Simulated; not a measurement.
**Ni3I: geometry relaxation (part 1 of 2)**

- system: Ni3I (Fm-3m, 4 atoms in the cell)
- method: DFT, PBE, plane waves, PAW, Ueff = 5 eV on Ni d, no spin polarisation

The structure was made by swapping elements on the sites of another compound; it need not be a known phase.

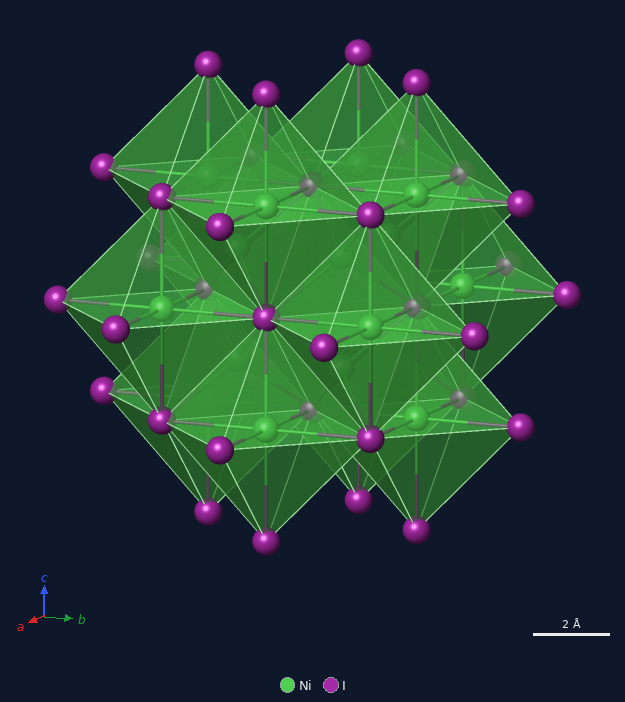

*The input geometry (polyhedral view of the cell 4 times as large as that of the calculation, set on its symmetry axes, seen slightly off an axis; polyhedra are completed across the faces of the cell).*

## The input
```yaml
crystal:
  lattice:
    - [0.0, 3.0345984949, 3.0345984949]
    - [3.0345984949, 0.0, 3.0345984949]
    - [3.0345984949, 3.0345984949, 0.0]
  atoms:
    - { symbol: Ni, position: [0.5, 0.5, 0.5] }
    - { symbol: Ni, position: [0.25, 0.25, 0.25] }
    - { symbol: Ni, position: [0.75, 0.75, 0.75] }
    - { symbol: I, position: [0.0, 0.0, 0.0] }
basis:
  ecutwfc: 420
kpoints:
  mp_grid: { grid: [14, 14, 14] }
hamiltonian:
  xc: pbe
  hubbard: { sites: [{ species: Ni, l: d, u_eff: 5.0 }], double_counting: fll }
scf:
  occupations: { method: gaussian, width: 0.1 }
output:
  forces: true
  eigenvalues: true
  stress: true
relax:
  adjacent_minimum: "off"
  f_tol: 0.01
  max_steps: 80
  cell: { stress_tol: 0.05 }
```

Run on 1 thread of Arm Neoverse V1, 24 GiB of memory available, shared host.

Launched with:
```bash
dft run input.yaml --threads 1 --pin off --max-ram 2560MiB --backend cpu --events-out ev --progress --plain --runs-dir out
```

## What the program printed
```
Ni: projections on atomic orbitals take those of the free atom [Ne] 3s2 3p6 3d8 4s2, of charge +0.00 (hamiltonian.pseudopotentials.projection_atoms); the dataset's partial waves leave at most 1.6e-6 of an orbital's norm unspanned inside its sphere
I: projections on atomic orbitals take those of the free atom [Kr] 4d10 5s2 5p5, of charge +0.00 (hamiltonian.pseudopotentials.projection_atoms); the dataset's partial waves leave at most 9.4e-6 of an orbital's norm unspanned inside its sphere
Engine: dft, aarch64-unknown-linux-gnu
Pseudopotentials: kind: paw
Pseudopotential: Ni, paw, valence charge 18, recommended cutoff 420 eV (normal), Ni.paw
Pseudopotential: I, paw, valence charge 17, recommended cutoff 420 eV (normal), I.paw
Functional definition: PBE
  parameter kappa = 0.804
  parameter beta = 0.06672455060314922
  exchange = pbe_x(kappa = kappa, mu = beta*pi^2/3)
  correlation = pbe_c(beta = beta)
Crystal: 4 atoms, lattice volume = 55.890 Å³
Basis set: ecut = 420 eV, 1067 PW (Γ), exchange–correlation on 60×60×60 points (8 copies of the dense FFT grid, shifted against one another)
Bands: 43, of which v1, the nominal top of the filled ones, is band 36 counted from 1 (35 counted from 0)
Symmetry: 48 space group operations
Space group: Fm-3m (ITA 225), of the structure as read, at distance tolerance 3.8e-5 Å
k-points: 104 of 2744
Non-local potential: Ni, projectors of the file, l = 0: 3, l = 1: 2, l = 2: 3, l = 3: 1
Non-local potential: I, projectors of the file, l = 0: 2, l = 1: 2, l = 2: 2, l = 3: 2
PAW form: soft (Blöchl's): semilocal exchange-correlation on the pseudo side does not see the compensation charge
PAW one-centre angular grid: Ni, 590 points (default); XC on 64 Gauss nodes
PAW one-centre angular grid: I, 590 points (default); XC on 64 Gauss nodes
Initial density: superposition of atomic densities (chi_scale 0.1, normalization cell, long waves kept (reshape's long-wave potential 0.00 eV rms))
Initial wavefunctions: pseudopotential atomic-orbital guess
Functional: x = pbe(κ = 0.804, μ = 0.2195149727645171), c = pbe(β = 0.06672455060314922)
SCF iter   1: F=—  HF=-25040.422675 eV  |F-HF|=—  |Δ(HF+E_count)|=         —  Δρ=4.06e-1  dr2=8.12e1  ethr=3.10e-3  ⟨swp⟩=5.5  Hψ=15045  notcnv=0  defer=9
preconditioner: auto → Kerker (q_TF=auto, 2.839 Å⁻¹)  [metal: Δε(μ)=0.009 eV  Ē_g=10.892 eV  σ=0.100 eV  W_gap=0.05  n_scr=14 (ndim 8)  ℏωp=30.2 eV  f_vac=0.000  D(μ)=1.34/eV (n_scr^D=14)]
SCF iter   2: F=—  HF=-25029.533323 eV  |F-HF|=—  |Δ(HF+E_count)|=    1.09e1  Δρ=1.96e-1  dr2=1.05e1  ethr=3.10e-3  ⟨swp⟩=4.0  Hψ=12086  notcnv=0  defer=235
SCF iter   3: F=—  HF=-25025.895691 eV  |F-HF|=—  |Δ(HF+E_count)|=    3.64e0  Δρ=9.37e-2  dr2=8.30e0  ethr=3.10e-3  ⟨swp⟩=3.2  Hψ=10238  notcnv=0  defer=232
SCF iter   4: F=—  HF=-25023.990522 eV  |F-HF|=—  |Δ(HF+E_count)|=    1.91e0  Δρ=4.68e-2  dr2=1.05e0  ethr=3.10e-3  ⟨swp⟩=3.0  Hψ=8130  notcnv=0  defer=235
SCF iter   5: F=—  HF=-25024.063732 eV  |F-HF|=—  |Δ(HF+E_count)|=   7.32e-2  Δρ=8.86e-2  dr2=2.89e0  ethr=1.48e-3  ⟨swp⟩=3.0  Hψ=7582  notcnv=0  defer=233  recentre
SCF iter   6: F=—  HF=-25023.911619 eV  |F-HF|=—  |Δ(HF+E_count)|=   1.52e-1  Δρ=3.10e-2  dr2=5.90e-1  ethr=1.48e-3  ⟨swp⟩=2.9  Hψ=7978  notcnv=0  defer=230
SCF iter   7: F=—  HF=-25023.823169 eV  |F-HF|=—  |Δ(HF+E_count)|=   8.84e-2  Δρ=7.80e-3  dr2=2.36e-2  ethr=8.31e-4  ⟨swp⟩=3.0  Hψ=6179  notcnv=0  defer=231
SCF iter   8: F=—  HF=-25023.822451 eV  |F-HF|=—  |Δ(HF+E_count)|=   7.18e-4  Δρ=6.79e-3  dr2=1.94e-2  ethr=3.33e-5  ⟨swp⟩=2.0  Hψ=5835  notcnv=0  defer=231
SCF iter   9: F=—  HF=-25023.821147 eV  |F-HF|=—  |Δ(HF+E_count)|=   1.30e-3  Δρ=3.00e-3  dr2=3.77e-3  ethr=2.73e-5  ⟨swp⟩=1.0  Hψ=4242  notcnv=0  defer=231
SCF iter  10: F=—  HF=-25023.820830 eV  |F-HF|=—  |Δ(HF+E_count)|=   3.17e-4  Δρ=5.45e-4  dr2=1.15e-4  ethr=5.30e-6  ⟨swp⟩=1.9  Hψ=4711  notcnv=0  defer=231
SCF iter  11: F=—  HF=-25023.820826 eV  |F-HF|=—  |Δ(HF+E_count)|=   4.34e-6  Δρ=1.19e-4  dr2=5.56e-6  ethr=1.62e-7  ⟨swp⟩=2.0  Hψ=5745  notcnv=0  defer=231
SCF iter  12: F=—  HF=-25023.820825 eV  |F-HF|=—  |Δ(HF+E_count)|=   1.32e-6  Δρ=5.30e-5  dr2=1.28e-6  ethr=7.83e-9  ⟨swp⟩=2.0  Hψ=6149  notcnv=0  defer=231
SCF iter  13: F=—  HF=-25023.820824 eV  |F-HF|=—  |Δ(HF+E_count)|=   1.02e-7  Δρ=1.77e-5  dr2=1.27e-7  ethr=1.80e-9  ⟨swp⟩=2.0  Hψ=5118  notcnv=0  defer=231
SCF iter  14: F=-25023.820824 eV  HF=-25023.820824 eV  |F-HF|=7.72e-9  |Δ(HF+E_count)|=   9.64e-9  Δρ=4.02e-6  dr2=7.20e-9  ethr=1.41e-10  ⟨swp⟩=11.9  Hψ=22472  notcnv=0
SCF 1 converged in 14 iterations: F = -25023.820824 eV  dr2 = 7.20e-9
  greatest PAW one-centre occupation: 1.002 electrons in one spin orbital (limit 2), on the Ni atom at site 0 (counted from 0), in its partial waves of l = 1
relax step   1: F+E_penalty+E_count = -25023.82082440 eV  Δ(F+E_penalty+E_count) = +0.000e0 eV  max|allowed force component| = 2.544e-17 eV/Å  Δτ_max = 0.0000 Å  P = -2.059 GPa  Ω = 55.890 Å³  (14 SCF iters, dr2 threshold 1.00e-7 eV, accepted)
Crystal: 4 atoms, lattice volume = 55.052 Å³
Initial density: handed on by an earlier stage of this run
Initial wavefunctions: those handed on with the density
iter 1 solved again at ethr=2.06e-5 eV; its pass at ethr=3.10e-3 eV (dr2=1.46e-2 eV) is discarded
SCF iter   1: F=—  HF=-25023.830005 eV  |F-HF|=—  |Δ(HF+E_count)|=         —  Δρ=4.96e-3  dr2=1.52e-2  ethr=2.06e-5  ⟨swp⟩=1.0  Hψ=19474  notcnv=0
preconditioner: auto → Kerker (q_TF=auto, 2.846 Å⁻¹)  [metal: Δε(μ)=0.001 eV  Ē_g=8.686 eV  σ=0.100 eV  W_gap=0.00  n_scr=14 (ndim 8)  ℏωp=30.4 eV  f_vac=0.000  D(μ)=2.35/eV (n_scr^D=14)]
SCF iter   2: F=—  HF=-25023.828854 eV  |F-HF|=—  |Δ(HF+E_count)|=   1.15e-3  Δρ=5.27e-3  dr2=8.11e-3  ethr=2.06e-5  ⟨swp⟩=2.0  Hψ=6735  notcnv=0
SCF iter   3: F=—  HF=-25023.827753 eV  |F-HF|=—  |Δ(HF+E_count)|=   1.10e-3  Δρ=1.56e-3  dr2=2.02e-3  ethr=1.14e-5  ⟨swp⟩=2.0  Hψ=5828  notcnv=0
SCF iter   4: F=—  HF=-25023.827511 eV  |F-HF|=—  |Δ(HF+E_count)|=   2.42e-4  Δρ=1.40e-3  dr2=1.05e-3  ethr=2.84e-6  ⟨swp⟩=2.3  Hψ=5767  notcnv=0
SCF iter   5: F=—  HF=-25023.827328 eV  |F-HF|=—  |Δ(HF+E_count)|=   1.83e-4  Δρ=5.37e-4  dr2=9.13e-5  ethr=1.47e-6  ⟨swp⟩=2.4  Hψ=6029  notcnv=0
SCF iter   6: F=—  HF=-25023.827324 eV  |F-HF|=—  |Δ(HF+E_count)|=   4.03e-6  Δρ=6.91e-5  dr2=1.38e-6  ethr=1.29e-7  ⟨swp⟩=2.0  Hψ=6127  notcnv=0
SCF iter   7: F=—  HF=-25023.827325 eV  |F-HF|=—  |Δ(HF+E_count)|=   1.10e-6  Δρ=8.77e-5  dr2=3.27e-6  ethr=5.63e-10  ⟨swp⟩=7.4  Hψ=22668  notcnv=0
SCF iter   8: F=-25023.827325 eV  HF=-25023.827325 eV  |F-HF|=3.97e-8  |Δ(HF+E_count)|=   3.35e-8  Δρ=1.64e-5  dr2=8.35e-8  ethr=5.63e-10  ⟨swp⟩=3.2  Hψ=17922  notcnv=0
SCF 2 converged in 8 iterations: F = -25023.827325 eV  dr2 = 8.35e-8
relax step   2: F+E_penalty+E_count = -25023.82732494 eV  Δ(F+E_penalty+E_count) = -6.501e-3 eV  max|allowed force component| = 2.059e-16 eV/Å  Δτ_max = 0.0000 Å  P = -0.251 GPa  Ω = 55.052 Å³  energy of the carried Pulay correction = +3.818e-4 eV  (8 SCF iters, dr2 threshold 4.00e-7 eV, accepted)
Crystal: 4 atoms, lattice volume = 54.938 Å³
iter 1 solved again at ethr=3.97e-7 eV; its pass at ethr=3.10e-3 eV (dr2=2.82e-4 eV) is discarded
SCF iter   1: F=—  HF=-25023.827516 eV  |F-HF|=—  |Δ(HF+E_count)|=         —  Δρ=6.87e-4  dr2=2.89e-4  ethr=3.97e-7  ⟨swp⟩=2.0  Hψ=17441  notcnv=0
preconditioner: auto → Kerker (q_TF=auto, 2.847 Å⁻¹)  [metal: Δε(μ)=0.005 eV  Ē_g=8.687 eV  σ=0.100 eV  W_gap=0.03  n_scr=14 (ndim 8)  ℏωp=30.5 eV  f_vac=0.000  D(μ)=2.41/eV (n_scr^D=14)]
SCF iter   2: F=—  HF=-25023.827501 eV  |F-HF|=—  |Δ(HF+E_count)|=   1.50e-5  Δρ=7.25e-4  dr2=1.54e-4  ethr=3.97e-7  ⟨swp⟩=2.0  Hψ=5993  notcnv=0
SCF iter   3: F=—  HF=-25023.827473 eV  |F-HF|=—  |Δ(HF+E_count)|=   2.76e-5  Δρ=2.09e-4  dr2=3.68e-5  ethr=2.16e-7  ⟨swp⟩=2.0  Hψ=5678  notcnv=0
SCF iter   4: F=—  HF=-25023.827469 eV  |F-HF|=—  |Δ(HF+E_count)|=   4.21e-6  Δρ=1.98e-4  dr2=2.07e-5  ethr=5.18e-8  ⟨swp⟩=2.0  Hψ=5715  notcnv=0
SCF iter   5: F=—  HF=-25023.827466 eV  |F-HF|=—  |Δ(HF+E_count)|=   3.49e-6  Δρ=6.60e-5  dr2=1.43e-6  ethr=2.92e-8  ⟨swp⟩=2.3  Hψ=6149  notcnv=0
SCF iter   6: F=-25023.827465 eV  HF=-25023.827466 eV  |F-HF|=8.59e-8  |Δ(HF+E_count)|=   4.61e-8  Δρ=1.54e-5  dr2=7.79e-8  ethr=2.23e-10  ⟨swp⟩=4.6  Hψ=19513  notcnv=0
SCF 3 converged in 6 iterations: F = -25023.827465 eV  dr2 = 7.79e-8
relax step   3: F+E_penalty+E_count = -25023.82746548 eV  Δ(F+E_penalty+E_count) = -1.405e-4 eV  max|allowed force component| = 3.030e-16 eV/Å  Δτ_max = 0.0000 Å  P = +0.006 GPa  Ω = 54.938 Å³  energy of the carried Pulay correction = +4.344e-4 eV  (6 SCF iters, dr2 threshold 1.58e-7 eV, accepted)
Initial wavefunctions: pseudopotential atomic-orbital guess (no wavefunctions were taken with the density)
iter 1 solved again at ethr=1.80e-7 eV; its pass at ethr=3.10e-3 eV (dr2=1.28e-4 eV) is discarded
SCF iter   1: F=—  HF=-25023.827000 eV  |F-HF|=—  |Δ(HF+E_count)|=         —  Δρ=3.79e-5  dr2=3.15e-7  ethr=1.80e-7  ⟨swp⟩=3.0  Hψ=29770  notcnv=0
preconditioner: auto → Kerker (q_TF=auto, 2.847 Å⁻¹)  [metal: Δε(μ)=0.004 eV  Ē_g=8.684 eV  σ=0.100 eV  W_gap=0.02  n_scr=14 (ndim 8)  ℏωp=30.5 eV  f_vac=0.000  D(μ)=2.42/eV (n_scr^D=14)]
SCF iter   2: F=—  HF=-25023.826999 eV  |F-HF|=—  |Δ(HF+E_count)|=   1.14e-6  Δρ=7.32e-5  dr2=1.82e-6  ethr=4.43e-10  ⟨swp⟩=2.1  Hψ=8234  notcnv=0
SCF iter   3: F=—  HF=-25023.826999 eV  |F-HF|=—  |Δ(HF+E_count)|=   1.21e-8  Δρ=6.06e-5  dr2=9.95e-7  ethr=4.43e-10  ⟨swp⟩=2.0  Hψ=8192  notcnv=0
SCF iter   4: F=—  HF=-25023.826999 eV  |F-HF|=—  |Δ(HF+E_count)|=   2.50e-7  Δρ=1.26e-5  dr2=5.11e-8  ethr=4.43e-10  ⟨swp⟩=2.0  Hψ=7848  notcnv=0
SCF iter   5: F=—  HF=-25023.826999 eV  |F-HF|=—  |Δ(HF+E_count)|=   1.39e-8  Δρ=1.36e-5  dr2=6.54e-8  ethr=7.20e-11  ⟨swp⟩=2.0  Hψ=7228  notcnv=0
SCF iter   6: F=—  HF=-25023.826999 eV  |F-HF|=—  |Δ(HF+E_count)|=   1.12e-9  Δρ=1.61e-6  dr2=1.09e-9  ethr=7.20e-11  ⟨swp⟩=2.0  Hψ=5739  notcnv=0
SCF iter   7: F=—  HF=-25023.826999 eV  |F-HF|=—  |Δ(HF+E_count)|=  7.28e-12  Δρ=3.39e-7  dr2=7.85e-11  ethr=1.53e-12  ⟨swp⟩=2.0  Hψ=5166  notcnv=0
SCF iter   8: F=-25023.826999 eV  HF=-25023.826999 eV  |F-HF|=1.46e-11  |Δ(HF+E_count)|=  3.64e-12  Δρ=1.78e-7  dr2=1.47e-11  ethr=1.00e-12  ⟨swp⟩=5.7  Hψ=18347  notcnv=0
SCF 4 converged in 8 iterations: F = -25023.826999 eV  dr2 = 1.47e-11
relax step   4: F+E_penalty+E_count = -25023.82699884 eV  Δ(F+E_penalty+E_count) = +4.666e-4 eV  max|allowed force component| = 3.007e-16 eV/Å  Δτ_max = 0.0000 Å  P = +0.019 GPa  Ω = 54.938 Å³  stress off target by 1.92e-2 GPa  SCF on the basis re-selected at this cell (its energy is not comparable with the rows above)  (8 SCF iters)
```

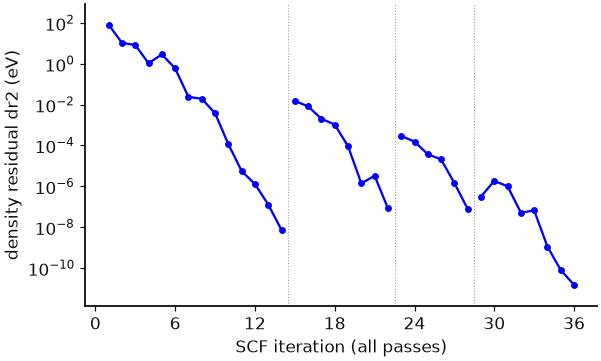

*Convergence of the self-consistent field: density residual dr2 against the SCF iteration. The dotted lines part the SCF passes of the relaxation: geometry steps, rejected trials and re-solves on a re-selected basis.*

The passes take 14, 8, 6 and 8 iterations.

The run behind this (4 atoms in its input) took 86 s of wall time on one thread of Arm Neoverse V1. The machine was shared with other jobs. The program was a development build.
